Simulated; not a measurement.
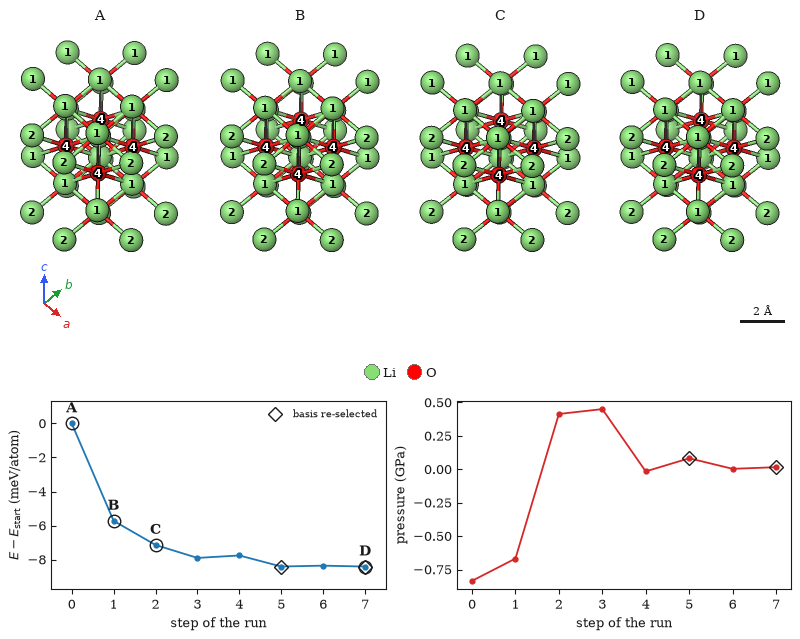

Frames of a relaxation of crystalline LiO (a generated structure, set up in P6_3/mmc), marked on the history of the run. A ball-and-stick model of the cell of the calculation, seen from a free direction.

These are results of an electronic-structure code, DFT PBE, scalar-relativistic, plane waves, PAW, not measurements. Set-up: plane-wave cutoff 420 eV; k-point mesh 18 × 18 × 12; occupations gaussian; smearing width 0.1 eV; no spin polarisation; cell and atoms relaxed; force threshold 0.01 eV/Å; at most 80 steps.

Describe the path.

After 5 accepted moves (7 points after the start) the energy has fallen by 8.4 meV per atom. All forces vanish by symmetry, so only the cell relaxes. Pressure: −0.83 GPa at the start and 0.02 GPa at the end. At 2 points the geometry stayed and the basis and grid were re-selected for the new cell (energy shift of 0.6 meV per atom at most each time). The atoms keep their places relative to the cell (all moves are under 0.005 Å). The volume changes by −0.4 %, with a = b 3.071 → 3.117 Å (+1.5 %), c 3.994 → 3.859 Å (−3.4 %). Among the contacts that change: Li–O 2.035 → 2.042 Å. Bond angles that change, for instance: O–Li–O 58.8° → 56.4°. The space group stays P6_3/mmc (No. 194). Cost: 97 s on 1 thread of Arm Neoverse N1 (shared host), peak memory 0.45 GiB. From step 0 to 1: volume −0.1 %, energy −5.7 meV per atom. From step 1 to 2: volume −0.6 %, energy −1.4 meV per atom. From step 2 to 7: volume +0.3 %, energy −1.3 meV per atom.

| step | E − E(0), meV/atom | pressure, GPa | volume, Å³/atom | note |
| --- | --- | --- | --- | --- |
| 0 | 0.00 | -0.83 | 8.156 |  |
| 1 | -5.72 | -0.67 | 8.145 |  |
| 2 | -7.14 | 0.41 | 8.096 |  |
| 3 | -7.90 | 0.45 | 8.070 |  |
| 4 | -7.76 | -0.02 | 8.110 |  |
| 5 | -8.41 | 0.08 | 8.110 | same geometry, new basis |
| 6 | -8.36 | 0.00 | 8.119 |  |
| 7 | -8.41 | 0.02 | 8.119 | same geometry, new basis |
